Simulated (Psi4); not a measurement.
# revPBE/def2-TZVPP run of H3NO (hydroxylamine)

What is the vertical singlet–triplet gap of H3NO (hydroxylamine) at revPBE/def2-TZVPP? 

Program for the calculation: Psi4 1.11.

2 further runs of the same task are left out: 2 set aside as unsound or not needed. Runs told in other sessions of the task aren't counted.

### 1 Starting point

H3NO: 5 atoms, total charge 0, spin state singlet. As SMILES, `NO`. Geometry: relaxed at PBE0-D4/def2-TZVP. This is one conformer, not always the lowest.

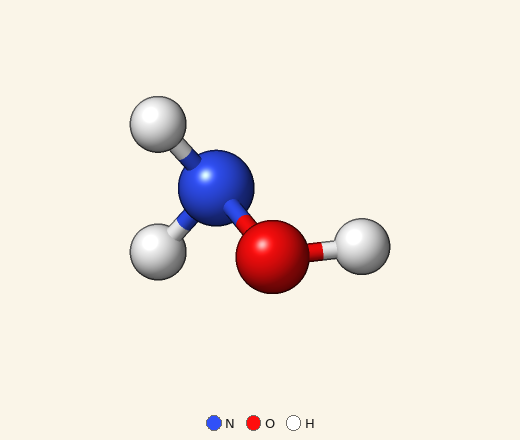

Viewed from a chosen angle; nitrogen blue, oxygen red, hydrogen white.

### 2 Energy and forces at revPBE/def2-TZVPP

h3no.py reads:

```python
import psi4

psi4.set_memory('2200 MB')
psi4.set_num_threads(1)
psi4.core.set_output_file('run.log', False)

geom = psi4.geometry("""
0 1
N     -0.165120    -0.361290    -0.321170
O      0.364460     0.666040     0.508060
H     -0.162690    -1.190020     0.266770
H     -1.141650    -0.109840    -0.446210
H      1.105010     0.995100    -0.007440
units angstrom
symmetry c1
no_reorient
no_com
""")

psi4.set_options({
    'basis': 'def2-TZVPP',
    'puream': True,
    'e_convergence': 1e-09,
    'd_convergence': 1e-08,
    'scf_type': 'pk',
    'dft_radial_points': 99,
    'dft_spherical_points': 590,
})

energy_value, wavefunction = psi4.gradient('revpbe', molecule=geom, return_wfn=True)
psi4.oeprop(wavefunction, 'MULLIKEN_CHARGES', 'DIPOLE', 'MAYER_INDICES')
print('gradient / Eh bohr^-1')
print(energy_value.np.round(6))
print(f'energy = {wavefunction.energy():.10f} Eh')
```

Started as:

```sh
$ python h3no.py
```

run.log:

```text
[...]
  Running in c1 symmetry.
[...]
  Nuclear repulsion =   39.593666393662190
[...]
  Multiplicity = 1
[...]
  Nalpha       = 9
  Nbeta        = 9
[...]
    Number of basis functions: 104
[...]
   @RKS iter   1:  -131.51019709060176   -1.56536e-01   7.29069e-03 DIIS/ADIIS
[...]
   @RKS iter  10:  -131.74056430301627   -7.36122e-12   6.39681e-09 DIIS
[...]
    Orbital Energies [Eh]
    ---------------------
    Doubly Occupied:
       1A    -18.780525     2A    -14.024867     3A     -0.973300
       4A     -0.730177     5A     -0.452531     6A     -0.448983
       7A     -0.384607     8A     -0.239266     9A     -0.211570
[...]
  @RKS Final Energy:  -131.74056430301627
   => Energetics <=
    Nuclear Repulsion Energy =             39.5936663936621898
    One-Electron Energy =                -258.2415783997917060
    Two-Electron Energy =                 103.4758373431130281
    DFT Exchange-Correlation Energy =     -16.5684896399998038
    Empirical Dispersion Energy =           0.0000000000000000
    VV10 Nonlocal Energy =                  0.0000000000000000
    Total Energy =                       -131.7405643030162707
[...]
  -Total Gradient:
     Atom            X                  Y                   Z
    ------   -----------------  -----------------  -----------------
       1       -0.001578988003     0.008983536615     0.015767132689
       2       -0.000131384081    -0.011319311948    -0.016952238213
       3        0.001049392972     0.006620083603    -0.004579927107
       4        0.008014640063    -0.001093260263     0.000505082583
       5       -0.007354720302    -0.003191528659     0.005260520346
[...]
 Multipole Moments:
 ------------------------------------------------------------------------------------
     Multipole            Electronic (a.u.)      Nuclear  (a.u.)        Total (a.u.)
 ------------------------------------------------------------------------------------
 L = 1.  Multiply by 2.5417464519 to convert [e a0] to [Debye]
 Dipole X            :         -3.0457425            2.9489365           -0.0968059
 Dipole Y            :         -4.8607589            4.7139785           -0.1467804
 Dipole Z            :         -3.1669110            3.0791386           -0.0877723
 Magnitude           :                                                    0.1965193
[...]
  Mulliken Charges: (a.u.)
   Center  Symbol    Alpha    Beta     Spin     Total
       1     N     3.62602  3.62602  0.00000 -0.25205
       2     O     4.15154  4.15154  0.00000 -0.30309
       3     H     0.41709  0.41709  0.00000  0.16582
       4     H     0.41707  0.41707  0.00000  0.16585
       5     H     0.38827  0.38827  0.00000  0.22346
   Total alpha =  9.00000, Total beta =  9.00000, Total charge =  0.00000
  Mayer Bond Indices:
[...]
```

Standard output:

```text
gradient / Eh bohr^-1
[[-0.001579  0.008984  0.015767]
 [-0.000131 -0.011319 -0.016952]
 [ 0.001049  0.00662  -0.00458 ]
 [ 0.008015 -0.001093  0.000505]
 [-0.007355 -0.003192  0.005261]]
energy = -131.7405643030 Eh
```

Wall time 14 s (1 thread of Intel Xeon 6975P-C (Granite Rapids), shared host); peak memory 0.84 GiB.

### 3 The triplet

job.dat reads:

```
memory 2200 MB

molecule {
  0 3
  N
  O 1 R2
  H 1 R3 2 A3
  H 1 R4 3 A4 2 D4
  H 2 R5 1 A5 3 D5

  R2 = 1.422492
  R3 = 1.016107
  A3 = 104.5268
  R4 = 1.016107
  A4 = 105.98182
  D4 = -110.10349
  R5 = 0.960435
  A5 = 102.8036
  D5 = 124.34587
  symmetry c1
  no_reorient
  no_com
}

set {
  basis                def2-TZVPP
  reference            uks
  puream               true
  e_convergence        1e-09
  d_convergence        1e-08
  scf_type             pk
  dft_radial_points    99
  dft_spherical_points 590
  maxiter              100
}

result, w = gradient('revpbe', return_wfn=True)
oeprop(w, 'WIBERG_LOWDIN_INDICES', 'MAYER_INDICES', 'LOWDIN_CHARGES')
```

Started as:

```sh
$ psi4 job.dat job.out -n 1
```

job.out:

```text
[...]
  Running in c1 symmetry.
[...]
  Nuclear repulsion =   39.593667661871486
[...]
  Multiplicity = 3
[...]
  Nalpha       = 10
  Nbeta        = 8
[...]
    Number of basis functions: 104
[...]
   @UKS iter   1:  -131.22727890460754    1.26382e-01   7.88365e-03 ADIIS/DIIS
[...]
   @UKS iter  21:  -131.50899509110181   -8.44125e-12   2.70222e-09 DIIS
[...]
   @S^2 Observed:                2.003127686E+00
[...]
    Orbital Energies [Eh]
    ---------------------
    Alpha Occupied:
       1A    -18.810025     2A    -14.124184     3A     -1.026127
       4A     -0.805092     5A     -0.518941     6A     -0.508554
       7A     -0.468893     8A     -0.337023     9A     -0.280441
      10A     -0.028494
    Alpha Virtual:
      11A     -0.024310    12A      0.036286    13A      0.038574
      14A      0.234597    15A      0.256947    16A      0.261671
      17A      0.323879    18A      0.331503    19A      0.366163
      20A      0.383892    21A      0.409499    22A      0.433683
      23A      0.508255    24A      0.553247    25A      0.586519
[...]
  @UKS Final Energy:  -131.50899509110181
   => Energetics <=
    Nuclear Repulsion Energy =             39.5936676618714856
    One-Electron Energy =                -257.0845862084659643
    Two-Electron Energy =                 102.4857319304546053
    DFT Exchange-Correlation Energy =     -16.5038084749619216
    Empirical Dispersion Energy =           0.0000000000000000
    VV10 Nonlocal Energy =                  0.0000000000000000
    Total Energy =                       -131.5089950911018093
  UHF NO Occupations:
  HONO-2 :    8  A 1.9992668
  HONO-1 :    9  A 1.0000000
[...]
 Multipole Moments:
 ------------------------------------------------------------------------------------
     Multipole            Electronic (a.u.)      Nuclear  (a.u.)        Total (a.u.)
 ------------------------------------------------------------------------------------
 L = 1.  Multiply by 2.5417464519 to convert [e a0] to [Debye]
 Dipole X            :         -0.2136457            0.1226740           -0.0909717
 Dipole Y            :         -0.1468012            0.0853188           -0.0614824
 Dipole Z            :          0.7912608           -0.9737493           -0.1824885
 Magnitude           :                                                    0.2129741
[...]
  -Total Gradient:
     Atom            X                  Y                   Z
    ------   -----------------  -----------------  -----------------
       1       -0.053236093942    -0.036378196930     0.084495954262
       2        0.014088824057     0.010186598092    -0.115652612635
       3        0.019143228730    -0.016889215935     0.036189196981
       4       -0.008940642097     0.023673868449     0.036013324452
       5        0.028945767249     0.019407613120    -0.041046122427
[...]
```

Wall time 30 s (1 thread of Intel Xeon 6975P-C (Granite Rapids), shared host); peak memory 0.84 GiB.

### 4 What came out

Level: revPBE/def2-TZVPP.

| quantity | value |
| --- | --- |
| singlet: total energy | -131.74056 Eh |
| singlet: dipole moment | 0.50 D |
| singlet: HOMO energy | -5.76 eV |
| singlet: LUMO energy | 0.37 eV |
| singlet: HOMO–LUMO gap | 6.12 eV |
| singlet: largest force on an atom | 1.048 eV/Å |
| triplet: total energy | -131.50900 Eh |
| triplet: dipole moment | 0.54 D |
| triplet: HOMO energy (highest over α and β) | -0.78 eV |
| triplet: ⟨S²⟩ | 2.003 |
| triplet: largest force on an atom | 6.014 eV/Å |
| vertical energy of the triplet above the singlet | 6.301 eV |

In words: At this shape the triplet lies 6.30 eV (608 kJ/mol) above the singlet. The largest force (singlet) is 1.05 eV/Å: the shape isn't a stationary point for this species at this level.
